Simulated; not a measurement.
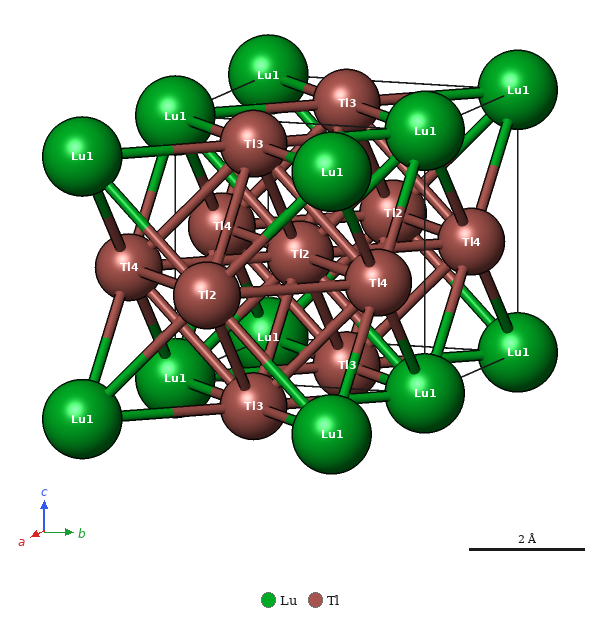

The structure (ball-and-stick view of the cell of the calculation, repeated 2 × 1 × 1, seen slightly off an axis; atoms are numbered from 1 in the order of the input). An atom can appear more than once, as a periodic image. Near neighbours in the periodic cell (some may lie outside the picture): Lu has 12 Tl at 3.30 Å; Tl has 4 Lu at 3.30 Å and 8 Tl at 3.30 Å.

Run report: LuTl3, single-point calculation

- system: LuTl3 (Pm-3m, 4 atoms in the cell)
- method: DFT PBEsol, scalar-relativistic, plane waves, PAW, no spin polarisation

The structure was built on a prototype by a generator; it need not be a known phase. Figures and captions count atoms from 1; the log counts them from 0 in places.

### The input
```yaml
crystal:
  lattice:
    - [4.66845622, 0.0, 0.0]
    - [0.0, 4.66845622, 0.0]
    - [0.0, 0.0, 4.66845622]
  atoms:
    - { symbol: Lu, position: [0.0, 0.0, 0.0] }
    - { symbol: Tl, position: [0.0, 0.5, 0.5] }
    - { symbol: Tl, position: [0.5, 0.5, 0.0] }
    - { symbol: Tl, position: [0.5, 0.0, 0.5] }
basis:
  ecutwfc: 420
kpoints:
  mp_grid: { grid: [4, 4, 4] }
hamiltonian:
  xc: pbesol
scf:
  occupations: { method: gaussian, width: 0.1 }
output:
  forces: true
  stress: true
  eigenvalues: true
```

Hardware: 8 threads of Arm Neoverse N1, 24 GiB of memory available, shared host.

Run as:
```bash
dft run input.yaml --threads 8 --pin off --max-ram 14336MiB --backend cpu --events-out ev --progress --plain --runs-dir out
```

### Output
```
Engine: dft, aarch64-unknown-linux-gnu
Pseudopotentials: kind: paw
Pseudopotential: Lu, paw, valence charge 25, recommended cutoff 420 eV (normal), Lu.paw
Pseudopotential: Tl, paw, valence charge 13, recommended cutoff 420 eV (normal), Tl.paw
Functional definition: PBEsol
  exchange = pbesol_x
  correlation = pbesol_c
Crystal: 4 atoms, lattice volume = 101.747 Å³
Basis set: ecut = 420 eV, 1935 PW (Γ), exchange–correlation on 64×64×64 points (8 copies of the dense FFT grid, shifted against one another)
Bands: 39, of which v1, the nominal top of the filled ones, is band 32 counted from 1 (31 counted from 0)
Symmetry: 48 space group operations
Space group: Pm-3m (ITA 221), of the structure as read, at distance tolerance 4.7e-5 Å
k-points: 10 of 64
Non-local potential: Lu, projectors of the file, l = 0: 3, l = 1: 2, l = 2: 2, l = 3: 3
Non-local potential: Tl, projectors of the file, l = 0: 2, l = 1: 2, l = 2: 2, l = 3: 1
PAW form: soft (Blöchl's): semilocal exchange-correlation on the pseudo side does not see the compensation charge
PAW frozen core: Lu, regenerated for the run's functional, and the local potential with it (the file was generated under x = pbe(κ = 0.804, μ = 0.2195149727645171), c = pbe(β = 0.06672455060314922))
PAW frozen core: Tl, regenerated for the run's functional, and the local potential with it (the file was generated under x = pbe(κ = 0.804, μ = 0.2195149727645171), c = pbe(β = 0.06672455060314922))
PAW one-centre angular grid: Lu, 590 points (default); XC on 64 Gauss nodes
PAW one-centre angular grid: Tl, 590 points (default); XC on 64 Gauss nodes
Initial density: superposition of atomic densities (neutral atoms: chi_scale 0, normalization atom), corrected by the library's trained network
Initial wavefunctions: pseudopotential atomic-orbital guess
Functional: x = pbesol(κ = 0.804, μ = 0.12345679012345678), c = pbesol(β = 0.046)
SCF iter   1: F=—  HF=-48499.411759 eV  |F-HF|=—  |Δ(HF+E_count)|=         —  Δρ=3.04e-3  dr2=2.43e-2  ethr=1.77e-3  ⟨swp⟩=7.1  Hψ=1662  notcnv=0
preconditioner: auto → Resta (q_TF=auto, 2.525 Å⁻¹)  ε∞=6.0  [insulator: Δε(μ)=0.412 eV  Ē_g=12.915 eV  σ=0.100 eV  W_gap=0.63  n_scr=26 (ndim 8)  ℏωp=29.0 eV  f_vac=0.000  D(μ)=2.56/eV (n_scr^D=18)  ε∞_Penn≈6.0]
SCF iter   2: F=—  HF=-48499.402527 eV  |F-HF|=—  |Δ(HF+E_count)|=   9.23e-3  Δρ=1.63e-3  dr2=7.66e-3  ethr=3.80e-5  ⟨swp⟩=2.1  Hψ=780  notcnv=0  defer=1
SCF iter   3: F=—  HF=-48499.402811 eV  |F-HF|=—  |Δ(HF+E_count)|=   2.84e-4  Δρ=1.47e-3  dr2=1.68e-3  ethr=1.20e-5  ⟨swp⟩=2.4  Hψ=717  notcnv=0  defer=1
automatic band count: iteration 3 solves 38 bands in place of 39: the levels show a gap, and the empty bands left out lie too high to hold charge; the band table lists the bands solved (type scf.n_extra_bands for more)
SCF iter   4: F=—  HF=-48499.400226 eV  |F-HF|=—  |Δ(HF+E_count)|=   2.59e-3  Δρ=3.93e-4  dr2=2.22e-4  ethr=2.62e-6  ⟨swp⟩=3.0  Hψ=890  notcnv=0  defer=1
SCF iter   5: F=—  HF=-48499.400183 eV  |F-HF|=—  |Δ(HF+E_count)|=   4.24e-5  Δρ=1.63e-4  dr2=3.37e-5  ethr=3.47e-7  ⟨swp⟩=2.0  Hψ=775  notcnv=0  defer=1
SCF iter   6: F=—  HF=-48499.400157 eV  |F-HF|=—  |Δ(HF+E_count)|=   2.59e-5  Δρ=4.19e-5  dr2=1.95e-6  ethr=5.26e-8  ⟨swp⟩=2.9  Hψ=722  notcnv=0  defer=1
SCF iter   7: F=—  HF=-48499.400157 eV  |F-HF|=—  |Δ(HF+E_count)|=   1.37e-7  Δρ=2.32e-5  dr2=4.04e-7  ethr=3.05e-9  ⟨swp⟩=2.0  Hψ=685  notcnv=0  defer=1
SCF iter   8: F=-48499.400157 eV  HF=-48499.400157 eV  |F-HF|=2.67e-8  |Δ(HF+E_count)|=   4.18e-7  Δρ=3.10e-6  dr2=6.95e-9  ethr=1.56e-10  ⟨swp⟩=10.6  Hψ=2451  notcnv=0
SCF 1 converged in 8 iterations: F = -48499.400157 eV  dr2 = 6.95e-9
  greatest PAW one-centre occupation: 0.998 electrons in one spin orbital (limit 2), on the Lu atom at site 0 (counted from 0), in its partial waves of l = 0
SCF converged after 8 iterations
Free energy (F): -48499.400157 eV
Harris-Foulkes:  -48499.400157 eV  (|F-HF|=2.67e-8)
Internal energy: -48499.387637 eV  (E = F + TS)
E sigma→0 (E₀):  -48499.393897 eV
Entropy (-TS):   -0.012520 eV (-3.130 meV/atom)
Fermi energy:    13.329843 eV
--- Per-component energies (eV) ---
  E_band       = 85.152134
  E_kinetic    = 1423.075393
  E_local      = -9548.777886  (includes V_loc(G=0)·N_el)
  E_nonlocal   = 1538.449784
  E_hartree    = 3916.952875
  E_xc         = -903.160872
  E_vxc        = -685.198301  (∫ρ·V_xc dr)
  E_paw        = -37311.074031  (= ΣΔE_a)
  E_vpaw       = -476.305324  (= ΣTr[D̂ρ^β])
  E_aug_tail   = 0.000130  (compensation charges beyond the density's cutoff)
  E_ewald      = -7616.159993
  E_core_change = 1.306963  (= ΣΔE_core)
  E_smearing   = -0.012520  (= −TS)
  E_closure    = -0.000000  (closes the sum)
  Σ components = -48499.400157   (vs F -48499.400157, Δ=0.00e0)
--- Forces (eV/Å), atoms counted from 1 ---
  atom   1  Lu     0.00000000     0.00000000     0.00000000
  atom   2  Tl     0.00000000    -0.00000000    -0.00000000
  atom   3  Tl     0.00000000    -0.00000000    -0.00000000
  atom   4  Tl     0.00000000    -0.00000000     0.00000000
  max |Σ_I F_I| component: 1.14e-28 eV/Å
--- Stress (GPa, compression-positive) ---
       -0.908130      -0.000000      -0.000000
       -0.000000      -0.908130      -0.000000
        0.000000      -0.000000      -0.908130
  P = ⅓ Tr σ = -0.9081 GPa (-9.081 kbar)
--- Band table (eV; the first three rows and the last of 10) ---
  k-point 0: bands = ["-43.8536", "-14.5122", "-14.5122", "-14.5122", "1.0013", "1.0535", "1.0535", "1.0535", "1.2949", "1.2949", "1.6471", "1.6471", "1.6471", "1.8645", "1.8645", "2.0917", "2.1748", "2.1748", "2.1748", "2.7714", "7.3861", "7.3861", "7.3861", "7.3898", "7.3898", "7.3898", "7.3984", "9.2375", "9.2375", "11.5330", "11.5330", "11.5330", "15.4134", "15.5391", "15.5391", "15.5391", "16.0403", "16.0403"]
  k-point 1: bands = ["-43.8536", "-14.5191", "-14.5125", "-14.5125", "1.0874", "1.1169", "1.1832", "1.1832", "1.3356", "1.4085", "1.6113", "1.6548", "1.6548", "1.7709", "1.8654", "1.9912", "1.9912", "2.0091", "2.1750", "3.2735", "7.2028", "7.3755", "7.3891", "7.3891", "7.3947", "7.3947", "7.3995", "7.4314", "9.4988", "11.7478", "11.7478", "12.7382", "13.7533", "14.8746", "14.8746", "15.5073", "15.9819", "17.5044"]
  k-point 2: bands = ["-43.8535", "-14.5260", "-14.5128", "-14.5128", "1.1268", "1.2774", "1.4022", "1.4540", "1.4540", "1.5702", "1.5835", "1.5884", "1.5884", "1.6002", "1.7426", "1.7426", "1.8273", "1.9046", "2.1751", "4.4692", "5.2103", "7.3655", "7.3912", "7.3912", "7.3957", "7.4005", "7.4005", "7.4005", "9.8952", "11.9195", "11.9195", "12.4515", "13.6086", "14.7613", "14.7613", "15.4758", "16.1026", "16.1857"]
  k-point 9: bands = ["-43.8534", "-14.5207", "-14.5207", "-14.5207", "1.1581", "1.1838", "1.1838", "1.1838", "1.4034", "1.4034", "1.4034", "1.7000", "1.7000", "1.7000", "1.7498", "1.7498", "2.0998", "2.0998", "2.0998", "7.2745", "7.2745", "7.2745", "7.3817", "7.3915", "7.3915", "7.3915", "7.3928", "7.3928", "7.3928", "9.6341", "10.5666", "10.5666", "10.5666", "13.9936", "16.1564", "16.1564", "17.1167", "17.1167"]
```

### Key numbers

```json
{"quantity": "outcome", "value": "converged"}
{"quantity": "space group (tolerance 0.01 Å)", "value": "Pm-3m (221)"}
{"quantity": "electrons treated", "value": "64"}
{"quantity": "free energy", "value": "−48499.4002 eV"}
{"quantity": "Fermi energy", "value": "13.330 eV"}
{"quantity": "gap on the k-point mesh", "value": "none (metallic)"}
{"quantity": "pressure", "value": "−0.91 GPa"}
{"quantity": "largest force (length of the vector)", "value": "under 0.001 eV/Å"}
{"quantity": "wall time", "value": "1.2 s (CPU time 6.2 s)"}
{"quantity": "peak memory", "value": "0.47 GiB"}
```

Spin–orbit coupling is left out, which matters for Tl.
